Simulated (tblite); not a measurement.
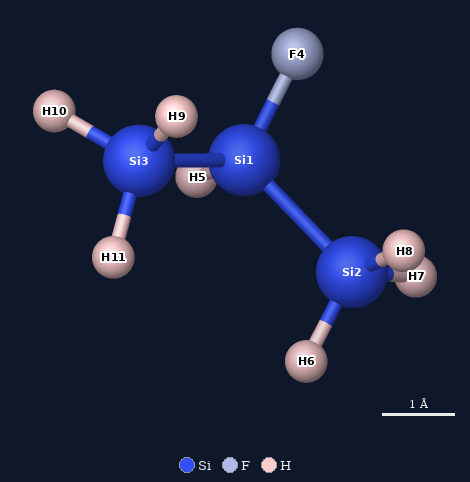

The structure as given in the input (ball-and-stick view, seen at a tilt; atoms are numbered from 1 in the order of the input).

# Geometry relaxation of Si3H7F (part 1 of 2)

The run: geometry relaxation of Si3H7F, SMILES F[SiH]([SiH3])[SiH3]. Method and program: GFN2-xTB geometry optimisation, gas phase (tblite 0.8.0).

**What the program printed**
```
step      E/eV     max force
  0    -367.69874    1.807
  1    -367.83203    0.911
  2    -367.92126    0.873
  3    -367.95977    0.754
  4    -368.00374    0.375
  5    -368.02320    0.414
  6    -368.05857    0.635
  7    -368.08824    0.624
  8    -368.11230    0.433
  9    -368.12510    0.279
 10    -368.12948    0.179
 11    -368.13183    0.172
 12    -368.13417    0.162
 13    -368.13675    0.188
 14    -368.13942    0.148
 15    -368.14114    0.116
 16    -368.14193    0.076
 17    -368.14241    0.074
 18    -368.14298    0.102
 19    -368.14371    0.135
 20    -368.14470    0.154
 21    -368.14594    0.144
 22    -368.14724    0.100
 23    -368.14817    0.073
 24    -368.14867    0.047
 25    -368.14900    0.050
 26    -368.14946    0.073
 27    -368.15034    0.108
 28    -368.15179    0.132
 29    -368.15335    0.106
 30    -368.15424    0.084
 31    -368.15473    0.064
 32    -368.15522    0.081
 33    -368.15597    0.119
 34    -368.15708    0.130
 35    -368.15803    0.088
 36    -368.15846    0.029
 37    -368.15856    0.021
 38    -368.15861    0.021
 39    -368.15874    0.027
 40    -368.15894    0.033
 41    -368.15918    0.031
 42    -368.15934    0.023
 43    -368.15941    0.017
 44    -368.15946    0.018
 45    -368.15955    0.025
 46    -368.15970    0.032
 47    -368.15989    0.028
 48    -368.16001    0.016
 49    -368.16005    0.008
 50    -368.16005    0.007
```

**Trajectory as extended XYZ (Å, eV, eV/Å), 26 frames, from step=0 to step=50**
```
11
Properties=species:S:1:pos:R:3:forces:R:3 step=0 energy=-367.69874
Si    0.1005    0.1481    0.1963   -0.0260   1.4230   1.1140
Si   -1.7932   -1.0054    0.1405   -0.2020  -0.1710   0.2330
Si    0.8424    0.4694   -1.8641    0.8860   0.1930  -0.5430
F    -0.1700    1.6314    0.9249    0.3180  -1.0540  -0.3360
H     1.0830   -0.5642    0.9508    0.5730  -0.0850   0.7020
H    -1.5905   -2.2207   -0.5692    0.0450  -0.7860  -0.4400
H    -2.2282   -1.2902    1.4527   -0.5390  -0.3870   1.0400
H    -2.7860   -0.2438   -0.5096   -0.9900   0.5240  -0.5930
H     0.1164    1.5038   -2.5117   -0.4050   0.6440  -0.5980
H     2.2437    0.8247   -1.8257    0.3880   0.1180  -0.2110
H     0.7159   -0.7559   -2.6047   -0.0480  -0.4180  -0.3670
11
Properties=species:S:1:pos:R:3:forces:R:3 step=2 energy=-367.92126
Si    0.1055    0.1880    0.2287    0.2790  -0.7560  -0.3360
Si   -1.8059   -1.0109    0.1495   -0.3110  -0.0370   0.1250
Si    0.8693    0.4782   -1.8825   -0.0060   0.1470  -0.1360
F    -0.1581    1.6019    0.9197    0.0450   0.5440   0.4660
H     1.1047   -0.5637    0.9804    0.1600   0.2220   0.3880
H    -1.5896   -2.2503   -0.5855   -0.0710  -0.0980  -0.0270
H    -2.2517   -1.3071    1.4935   -0.3060  -0.2170   0.2430
H    -2.8238   -0.2264   -0.5313   -0.2700  -0.0380  -0.0900
H     0.1026    1.5274   -2.5361    0.0200   0.1000  -0.2610
H     2.2666    0.8316   -1.8364    0.4420   0.1390  -0.2510
H     0.7143   -0.7716   -2.6197    0.0190  -0.0060  -0.1220
11
Properties=species:S:1:pos:R:3:forces:R:3 step=4 energy=-368.00374
Si    0.1228    0.1708    0.2299   -0.0390  -0.2450  -0.1530
Si   -1.8346   -1.0173    0.1631   -0.2000  -0.0260   0.0780
Si    0.8863    0.4934   -1.9033    0.0050   0.1000  -0.0440
F    -0.1459    1.6093    0.9421    0.1620  -0.1680   0.0810
H     1.1278   -0.5481    1.0235    0.0110   0.2780   0.2220
H    -1.5950   -2.2705   -0.5942   -0.1660   0.2620   0.2100
H    -2.2848   -1.3305    1.5290   -0.1620  -0.0940  -0.2230
H    -2.8610   -0.2214   -0.5476    0.0650  -0.2830   0.1670
H     0.0978    1.5457   -2.5666    0.2130  -0.1330  -0.0850
H     2.3052    0.8439   -1.8601    0.0380   0.0500  -0.2680
H     0.7153   -0.7782   -2.6354    0.0730   0.2590   0.0150
11
Properties=species:S:1:pos:R:3:forces:R:3 step=6 energy=-368.05857
Si    0.1326    0.1409    0.2217   -0.1470   0.1860   0.1210
Si   -1.8712   -1.0240    0.1810    0.1790   0.0600   0.0510
Si    0.9036    0.5133   -1.9227    0.1270  -0.0220   0.1610
F    -0.1217    1.5968    0.9648    0.1790  -0.5760  -0.2010
H     1.1472   -0.5121    1.0767   -0.1350   0.2510   0.0090
H    -1.6135   -2.2669   -0.5847   -0.1760   0.1980   0.1940
H    -2.3264   -1.3580    1.5411   -0.1350  -0.0440  -0.2450
H    -2.8883   -0.2396   -0.5479    0.0350  -0.2180   0.1770
H     0.1109    1.5512   -2.5996    0.1970  -0.0890  -0.0450
H     2.3384    0.8581   -1.9022   -0.2130   0.0050  -0.2260
H     0.7223   -0.7626   -2.6478    0.0890   0.2500   0.0030
11
Properties=species:S:1:pos:R:3:forces:R:3 step=8 energy=-368.11230
Si    0.1345    0.1114    0.2143   -0.0090   0.2280   0.1840
Si   -1.8937   -1.0250    0.2020    0.4000   0.1550   0.0590
Si    0.9243    0.5310   -1.9276    0.0900  -0.0800   0.2520
F    -0.0874    1.5544    0.9777    0.0350  -0.3090  -0.1780
H     1.1537   -0.4575    1.1270   -0.1670   0.0770  -0.1420
H    -1.6447   -2.2469   -0.5599   -0.0790  -0.1460  -0.0060
H    -2.3759   -1.3872    1.5316   -0.1430  -0.0310  -0.0060
H    -2.9093   -0.2754   -0.5330   -0.1320   0.0130   0.0550
H     0.1404    1.5474   -2.6331    0.1020   0.0380  -0.0170
H     2.3561    0.8726   -1.9598   -0.1690   0.0230  -0.1190
H     0.7360   -0.7278   -2.6588    0.0720   0.0320  -0.0820
11
Properties=species:S:1:pos:R:3:forces:R:3 step=10 energy=-368.12948
Si    0.1336    0.1115    0.2165    0.0720  -0.0210  -0.0460
Si   -1.8786   -1.0174    0.2081    0.0820   0.0150   0.0060
Si    0.9290    0.5299   -1.9145   -0.0370  -0.0400   0.0520
F    -0.0798    1.5343    0.9727   -0.0620   0.1630   0.0420
H     1.1448   -0.4423    1.1278   -0.0140  -0.0530  -0.0330
H    -1.6558   -2.2456   -0.5520   -0.0300  -0.1400  -0.0140
H    -2.3911   -1.3928    1.5232   -0.0950  -0.0080   0.0260
H    -2.9148   -0.2854   -0.5231   -0.0630   0.0310   0.0690
H     0.1547    1.5448   -2.6375    0.0860   0.0290   0.0350
H     2.3490    0.8763   -1.9774    0.0030   0.0540  -0.0660
H     0.7431   -0.7161   -2.6634    0.0570  -0.0300  -0.0720
11
Properties=species:S:1:pos:R:3:forces:R:3 step=12 energy=-368.13417
Si    0.1376    0.1134    0.2164    0.0020   0.0490   0.0090
Si   -1.8705   -1.0156    0.2099   -0.1170  -0.1090  -0.0220
Si    0.9291    0.5270   -1.9093    0.0130  -0.0140  -0.0990
F    -0.0819    1.5381    0.9730   -0.0420   0.0930   0.0070
H     1.1425   -0.4429    1.1262    0.0420  -0.0690   0.0170
H    -1.6604   -2.2550   -0.5512   -0.0300  -0.0090   0.0540
H    -2.4010   -1.3946    1.5234   -0.0290   0.0220  -0.0530
H    -2.9208   -0.2853   -0.5163    0.0360  -0.0160   0.1060
H     0.1634    1.5469   -2.6364    0.0690   0.0130   0.0520
H     2.3473    0.8808   -1.9860    0.0050   0.0400  -0.0410
H     0.7487   -0.7158   -2.6695    0.0500  -0.0010  -0.0300
11
Properties=species:S:1:pos:R:3:forces:R:3 step=14 energy=-368.13942
Si    0.1432    0.1175    0.2174   -0.1100   0.0700   0.0700
Si   -1.8708   -1.0216    0.2130   -0.1010  -0.0920  -0.0040
Si    0.9335    0.5240   -1.9111    0.0870   0.0030  -0.1020
F    -0.0849    1.5471    0.9752   -0.0080  -0.0540  -0.0700
H     1.1439   -0.4445    1.1306    0.0270  -0.0370   0.0040
H    -1.6712   -2.2684   -0.5448   -0.0210   0.0530   0.0720
H    -2.4215   -1.3985    1.5211    0.0240   0.0260  -0.0610
H    -2.9294   -0.2881   -0.4990    0.0640  -0.0190   0.0740
H     0.1816    1.5520   -2.6349    0.0000   0.0380   0.0260
H     2.3485    0.8915   -2.0054    0.0030   0.0110  -0.0040
H     0.7610   -0.7138   -2.6817    0.0330   0.0000  -0.0050
11
Properties=species:S:1:pos:R:3:forces:R:3 step=16 energy=-368.14193
Si    0.1408    0.1209    0.2198   -0.0690  -0.0310  -0.0060
Si   -1.8743   -1.0282    0.2145    0.0130   0.0070   0.0220
Si    0.9390    0.5223   -1.9155    0.0360   0.0110   0.0040
F    -0.0875    1.5506    0.9731   -0.0090  -0.0370  -0.0530
H     1.1450   -0.4472    1.1318   -0.0240   0.0030  -0.0310
H    -1.6777   -2.2732   -0.5379   -0.0070  -0.0030   0.0270
H    -2.4307   -1.3991    1.5171    0.0120  -0.0030   0.0210
H    -2.9306   -0.2902   -0.4862    0.0080   0.0180   0.0100
H     0.1911    1.5565   -2.6324   -0.0270   0.0420   0.0070
H     2.3496    0.8977   -2.0155    0.0440   0.0060   0.0080
H     0.7692   -0.7129   -2.6884    0.0240  -0.0130  -0.0100
11
Properties=species:S:1:pos:R:3:forces:R:3 step=18 energy=-368.14298
Si    0.1346    0.1199    0.2196    0.0310  -0.0630  -0.0740
Si   -1.8750   -1.0302    0.2160    0.0080   0.0250   0.0230
Si    0.9426    0.5224   -1.9169   -0.0200   0.0170   0.0250
F    -0.0898    1.5497    0.9680   -0.0210   0.0120  -0.0200
H     1.1433   -0.4490    1.1285   -0.0420   0.0120  -0.0360
H    -1.6795   -2.2742   -0.5339   -0.0030  -0.0340   0.0040
H    -2.4307   -1.3986    1.5170   -0.0040  -0.0160   0.0610
H    -2.9288   -0.2891   -0.4817   -0.0180   0.0280  -0.0100
H     0.1914    1.5606   -2.6298    0.0000   0.0060   0.0210
H     2.3527    0.8994   -2.0161    0.0420   0.0050   0.0100
H     0.7732   -0.7139   -2.6903    0.0260   0.0090  -0.0050
11
Properties=species:S:1:pos:R:3:forces:R:3 step=20 energy=-368.14470
Si    0.1266    0.1144    0.2138    0.1150  -0.0010  -0.1020
Si   -1.8767   -1.0328    0.2213   -0.0550  -0.0100   0.0120
Si    0.9492    0.5242   -1.9185   -0.0230   0.0180  -0.0070
F    -0.0955    1.5479    0.9563   -0.0240   0.0070  -0.0150
H     1.1370   -0.4508    1.1207   -0.0250   0.0000  -0.0130
H    -1.6842   -2.2799   -0.5252   -0.0090  -0.0220   0.0030
H    -2.4333   -1.3997    1.5224   -0.0010  -0.0140   0.0660
H    -2.9285   -0.2851   -0.4729   -0.0210   0.0150  -0.0140
H     0.1934    1.5690   -2.6236    0.0350  -0.0440   0.0350
H     2.3620    0.9039   -2.0185   -0.0190  -0.0090   0.0220
H     0.7840   -0.7140   -2.6954    0.0280   0.0600   0.0130
11
Properties=species:S:1:pos:R:3:forces:R:3 step=22 energy=-368.14724
Si    0.1219    0.1057    0.1975    0.0580   0.0720  -0.0380
Si   -1.8841   -1.0382    0.2320   -0.0600  -0.0330  -0.0040
Si    0.9605    0.5288   -1.9222    0.0310   0.0060  -0.0450
F    -0.1055    1.5436    0.9361   -0.0140  -0.0370  -0.0360
H     1.1259   -0.4524    1.1095    0.0290  -0.0280   0.0280
H    -1.6944   -2.2914   -0.5099   -0.0300   0.0160   0.0150
H    -2.4406   -1.4038    1.5364    0.0250   0.0080   0.0260
H    -2.9316   -0.2784   -0.4585   -0.0150  -0.0170  -0.0070
H     0.2010    1.5802   -2.6127    0.0370  -0.0490   0.0130
H     2.3760    0.9116   -2.0236   -0.0780  -0.0190   0.0400
H     0.8047   -0.7086   -2.7041    0.0180   0.0800   0.0090
11
Properties=species:S:1:pos:R:3:forces:R:3 step=24 energy=-368.14867
Si    0.1226    0.1031    0.1856   -0.0220   0.0090   0.0310
Si   -1.8904   -1.0418    0.2377    0.0100   0.0060  -0.0030
Si    0.9676    0.5318   -1.9257    0.0210  -0.0040  -0.0080
F    -0.1119    1.5397    0.9233   -0.0100  -0.0130  -0.0270
H     1.1211   -0.4544    1.1045    0.0340  -0.0250   0.0210
H    -1.7016   -2.2966   -0.5011   -0.0400   0.0120   0.0090
H    -2.4425   -1.4056    1.5459    0.0350   0.0210   0.0020
H    -2.9343   -0.2758   -0.4518   -0.0210  -0.0310  -0.0020
H     0.2068    1.5834   -2.6063    0.0060  -0.0030  -0.0280
H     2.3798    0.9145   -2.0235   -0.0200   0.0010   0.0380
H     0.8169   -0.7011   -2.7084    0.0070   0.0270  -0.0320
11
Properties=species:S:1:pos:R:3:forces:R:3 step=26 energy=-368.14946
Si    0.1223    0.1028    0.1829   -0.0040  -0.0660   0.0300
Si   -1.8920   -1.0424    0.2389    0.0300   0.0310   0.0010
Si    0.9704    0.5324   -1.9271   -0.0370  -0.0020   0.0380
F    -0.1155    1.5381    0.9167   -0.0110   0.0320   0.0020
H     1.1218   -0.4579    1.1035    0.0020   0.0000  -0.0070
H    -1.7068   -2.2972   -0.4978   -0.0350  -0.0110  -0.0040
H    -2.4387   -1.4038    1.5497    0.0290   0.0220   0.0040
H    -2.9363   -0.2772   -0.4504   -0.0250  -0.0280   0.0010
H     0.2090    1.5833   -2.6056   -0.0020   0.0160  -0.0390
H     2.3787    0.9150   -2.0186    0.0510   0.0220   0.0300
H     0.8212   -0.6961   -2.7119    0.0030  -0.0160  -0.0560
```

Run time: the GFN2-xTB geometry optimisation behind this (11 atoms in its input) needed 2.8 s (wall time) on one thread of Intel Xeon Platinum 8175M. The host was shared with other jobs, which can slow a run.
